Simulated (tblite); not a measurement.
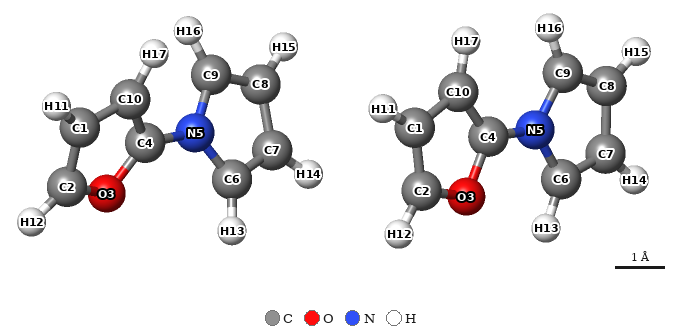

Two geometries of C$_{8}$H$_{7}$NO, drawn at one scale. One is the start of a relaxation, the other its converged end. A ball-and-stick model, seen from a free direction.

Method: GFN2-xTB geometry optimisation, gas phase (tblite). 

Which of the two is the end point?

The right one is the relaxed one. The atom that moves furthest after the best rigid fit is H17 (0.73 Å). Largest moves by element: H 0.73 Å, O 0.45 Å, C 0.35 Å, N 0.07 Å. Among the contacts that change: C4–N5 1.443 → 1.378 Å, C1–C2 1.398 → 1.357 Å, C2–O3 1.314 → 1.351 Å, C7–C8 1.380 → 1.413 Å. Among the angles between lasting bonds that change: O3–C4–N5 126.5° → 118.0°, N5–C6–H13 128.1° → 120.7°, O3–C2–H12 123.8° → 116.9°. Among other motions, torsion angles change about C4–N5 by about 35°. After 87 geometry steps the energy has fallen by 37.1 kJ/mol.

The GFN2-xTB geometry optimisation behind this (17 atoms in its input) took 1.3 s on one thread of AMD EPYC 7R43, with a peak memory of 0.18 GiB. The host was shared with other jobs, which can slow a run.
